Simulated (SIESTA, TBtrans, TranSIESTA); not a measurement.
## Transport through Fe chain with one bond drawn out by 2.0 Å

How does Fe chain with one bond drawn out by 2.0 Å carry current as the voltage rises? The current runs along the third cell vector; the first and last atoms are layers of the leads.

Method: LDA, numerical atomic orbitals (DZP), PseudoDojo norm-conserving files converted to PSML; Green functions with half-infinite leads, in the first sound run; inputs show where later runs differ, in SIESTA 5.4.2, TranSIESTA 5.4.2 and TBtrans 5.4.2.

### 1. Starting point

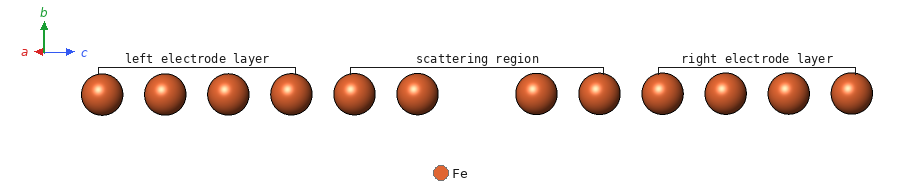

The cell as given, from the side, with the c axis across the page (iron orange).

The cell holds 12 atoms: 12 Fe. Its edges and angles: a = 9.000 Å, b = 9.000 Å, c = 29.120 Å, α = 90.0°, β = 90.0°, γ = 90.0°. Regions: left electrode layer, 4 atoms (4 Fe); scattering region, 4 atoms (4 Fe); right electrode layer, 4 atoms (4 Fe). Vacuum lies along a and b. The structure's axis is c.

Coordinates:

```xyz
12
Lattice="9.0000 0.0000 0.0000 0.0000 9.0000 0.0000 0.0000 0.0000 29.1200" Properties=species:S:1:pos:R:3
Fe    4.5000    4.5000    1.1300
Fe    4.5000    4.5000    3.3900
Fe    4.5000    4.5000    5.6500
Fe    4.5000    4.5000    7.9100
Fe    4.5000    4.5000   10.1700
Fe    4.5000    4.5000   12.4300
Fe    4.5000    4.5000   16.6900
Fe    4.5000    4.5000   18.9500
Fe    4.5000    4.5000   21.2100
Fe    4.5000    4.5000   23.4700
Fe    4.5000    4.5000   25.7300
Fe    4.5000    4.5000   27.9900
```

### 2. One principal layer of the lead

First the electrode alone: a periodic run of one principal layer, saved for the self-energies. Its Fermi level is the reference for all that follows.

ELEC.fdf reads:

```
SystemLabel ELEC
NumberOfAtoms 4
NumberOfSpecies 1
%block ChemicalSpeciesLabel
  1 26 Fe
%endblock ChemicalSpeciesLabel
LatticeConstant 1.0 Ang
%block LatticeVectors
  9.000000 0.000000 0.000000
  0.000000 9.000000 0.000000
  0.000000 0.000000 9.040000
%endblock LatticeVectors
AtomicCoordinatesFormat Ang
%block AtomicCoordinatesAndAtomicSpecies
  4.500000 4.500000 1.130000 1
  4.500000 4.500000 3.390000 1
  4.500000 4.500000 5.650000 1
  4.500000 4.500000 7.910000 1
%endblock AtomicCoordinatesAndAtomicSpecies
%block DM.InitSpin
  1 3.00
  2 3.00
  3 3.00
  4 3.00
%endblock DM.InitSpin
XC.Functional LDA
XC.Authors PW92
PAO.BasisSize DZP
PAO.EnergyShift 0.01 Ry
PAO.SplitNorm 0.15
Mesh.Cutoff 300 Ry
ElectronicTemperature 300 K
Spin polarized
MaxSCFIterations 200
SCF.MustConverge true
SCF.DM.Tolerance 0.0001
SCF.H.Tolerance 0.001 eV
SCF.Mixer.Method Pulay
SCF.Mixer.Weight 0.05
SCF.Mixer.History 10
WriteMullikenPop 1
%block kgrid.MonkhorstPack
  1 0 0 0.0
  0 1 0 0.0
  0 0 34 0.0
%endblock kgrid.MonkhorstPack
Diag.ParallelOverK true
TS.HS.Save true
TS.DE.Save true
```

Started as:

```console
OMP_NUM_THREADS=1 mpirun -n 4 siesta ELEC.fdf > main.lead.out
```

The log of the run:

```text
[set-up: chosen lines alone; mixer, timer, moment and ruler lines and repeats of a warning are left out throughout]
                           *  WELCOME TO SIESTA  *
reinit: Reading from file ELEC.fdf
reinit: System Label: ELEC
Semicore shell(s) with  8 electrons included in the valence for Fe
%block PAO.Basis                 # Define Basis set
# WARNING: This information might be incomplete!
Fe                    5                    # Species label, number of l-shells
 n=3   0   1                         # n, l, Nzeta
   2.388
   1.000
 n=4   0   2                         # n, l, Nzeta
   6.523      4.767
   1.000      1.000
 n=3   1   1                         # n, l, Nzeta
   2.641
   1.000
 n=4   1   1                         # n, l, Nzeta
   6.523
   1.000
 n=3   2   2                         # n, l, Nzeta
   4.089      2.570
   1.000      1.000
%endblock PAO.Basis
siesta: System type = chain
initatomlists: Number of atoms, orbitals, and projectors:      4    76    72
redata: Spin configuration                          = collinear
redata: Mesh Cutoff                                 =   300.0000 Ry
redata: Max. number of SCF Iter                     =      200
Total number of electrons:    64.000000
siesta: k-grid: Number of k-points = 18
Attempting to read DM from file... Failed...
InitMesh: MESH = 96 x 96 x 96 = 884736
InitMesh: Mesh cutoff (required, used) =   300.000   311.679 Ry
[...]
iscf     Eharris(eV)        E_KS(eV)     FreeEng(eV)     dDmax    Ef(eV) dHmax(eV)
   scf:    1   -13598.332437   -13602.562927   -13602.572657  0.717211 -2.164077  9.659198
   scf:    2   -13606.056658   -13604.387574   -13604.397193  0.060698 -2.374267  7.807418
   scf:    3   -13608.775780   -13607.558117   -13607.566408  0.210166 -3.201320  1.360026
   scf:    4   -13604.785384   -13606.700050   -13606.739753  0.127065 -3.798958  3.997074
   scf:    5   -13607.948503   -13607.705890   -13607.725625  0.134132 -3.146733  0.360430
   scf:    6   -13607.721621   -13607.715978   -13607.742572  0.021299 -3.118022  0.175629
   scf:    7   -13607.691328   -13607.709391   -13607.727223  0.026026 -3.097109  0.490281
   scf:    8   -13607.725200   -13607.720175   -13607.743468  0.015029 -3.126471  0.154180
   scf:    9   -13607.720113   -13607.720146   -13607.743248  0.000598 -3.126320  0.160904
   scf:   10   -13607.716700   -13607.719225   -13607.745333  0.010309 -3.147041  0.024815
mix: Pulay -- inversion failed, > SVD [rank/size] 6 / 9
   scf:   11   -13607.719184   -13607.719206   -13607.745345  0.000393 -3.145043  0.017525
   scf:   12   -13607.718840   -13607.719025   -13607.745315  0.000564 -3.146260  0.027533
   scf:   13   -13607.717797   -13607.718433   -13607.745135  0.001568 -3.150638  0.060119
   scf:   14   -13607.720338   -13607.719468   -13607.745361  0.003035 -3.142072  0.001947
   scf:   15   -13607.719565   -13607.719517   -13607.745361  0.000218 -3.140690  0.005688
   scf:   16   -13607.719405   -13607.719461   -13607.745363  0.000222 -3.141520  0.001073
   scf:   17   -13607.719409   -13607.719435   -13607.745363  0.000105 -3.141754  0.001672
   scf:   18   -13607.719439   -13607.719437   -13607.745363  0.000009 -3.141719  0.001417
   scf:   19   -13607.719464   -13607.719451   -13607.745363  0.000049 -3.141589  0.000766
SCF Convergence by DM+H criterion
max |DM_out - DM_in|         :     0.0000489263
max |H_out - H_in|      (eV) :     0.0007664844
SCF cycle converged after 19 iterations
[...]
siesta: E_KS(eV) =           -13607.7195
[...]
Max    0.000000    constrained
[...]
siesta: Final energy (eV):
siesta:  Band Struct. =   -2233.014469
siesta:       Kinetic =    6319.094552
siesta:       Hartree =   11193.256871
siesta:         Edftu =       0.000000
siesta:       Eso     =       0.000000
siesta:    Ext. field =       0.000000
siesta:         Exch. =   -1763.167877
siesta:         Corr. =    -145.103777
siesta:     Bulk bias =       0.000000
siesta:   Exch.-corr. =   -1908.271654
siesta:  Ion-electron =  -29013.251852
siesta:       Ion-ion =    -198.547367
siesta:       Ekinion =       0.000000
siesta: D3 dispersion =       0.000000
siesta:         Total =  -13607.719451
siesta:         Fermi =      -3.141589
[...]
WARNING: BASIS_ENTHALPY and BASIS_HARRIS_ENTHALPY files are deprecated. They will be removed in future releases.
[...]
Mulliken Atomic Populations:
Atom #   charge [q] valence [e]      Sz [e]  Species
     1    -0.000000   16.000000    3.374979  Fe
     2    -0.000000   16.000000    3.374979  Fe
     3     0.000000   16.000000    3.374979  Fe
     4     0.000000   16.000000    3.374979  Fe
-------------------------------------------
 Total    -0.000000               13.499916
[...]
Job completed
Job completed
```

It took 3.5 s on 4 MPI ranks of Arm Neoverse V2, shared host; peak memory 0.71 GiB.

Numbers from this step:

- free energy: -13607.7454 eV
- Fermi energy: -3.142 eV
- orbitals: 76
- largest coupling past the next principal layer: 0 eV

SIESTA lists orbital radii in bohr. The longest on the lead's atoms, 6.52 bohr, is 3.45 Å, so two such orbitals overlap up to 6.90 Å; the nearest atoms of layers two apart are 11.30 Å apart. The projectors of the pseudopotentials let the Hamiltonian reach a little farther than the overlap.

The open system couples each principal layer to its neighbours alone. The stored Hamiltonian has no element past the next layer.

(Part 1 of 5 ends here.)

[Logs are printed without paths, hosts, clocks, repeated set-up lines and the standing remarks that a program may print on its own settings, such as how far it seeks lower states.]

[Hosts, paths, dates, database ids (printed as entryN), source tags and the programs' standing remarks are cut or masked in the printed files.]

[The hand estimate by Mott's formula is printed only where it lies within 25 % of the full integral.]
